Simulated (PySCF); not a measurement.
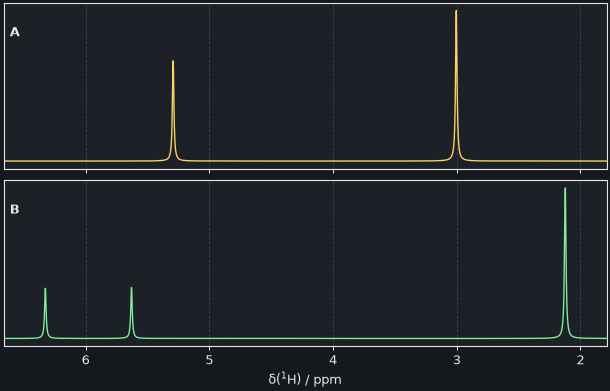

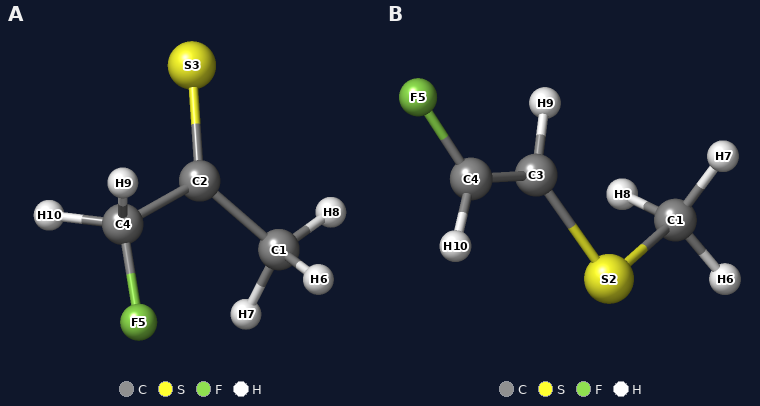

Related molecules: A is C₃H₅FS, SMILES CC(=S)CF; B is C₃H₅FS, SMILES CS/C=C/F. GIAO ¹H shifts against TMS, WP04/pcSseg-2, PySCF 2.14.0, at a PBE0-D3(BJ)/def2-SVP geometry (no frequency check); fully decoupled, line heights follow the number of nuclei within a panel, widths are arbitrary (no quadrupolar broadening); values of one conformer, averaged over methyl-type rotors and exact or near symmetry; other conformers aren't averaged in.

Assign the ¹H signals of each molecule.

Answer. A: 5.29 (H9, H10); 3.00 (H6, H7, H8)
B: 6.33 (H10); 5.63 (H9); 2.12 (H6, H7, H8)

Of two timed runs behind this (WP04/pcSseg-2 NMR shielding; inputs of 10 atoms), the shorter needed 27 s of wall time and the longer 37 s, on one thread (processor not recorded).
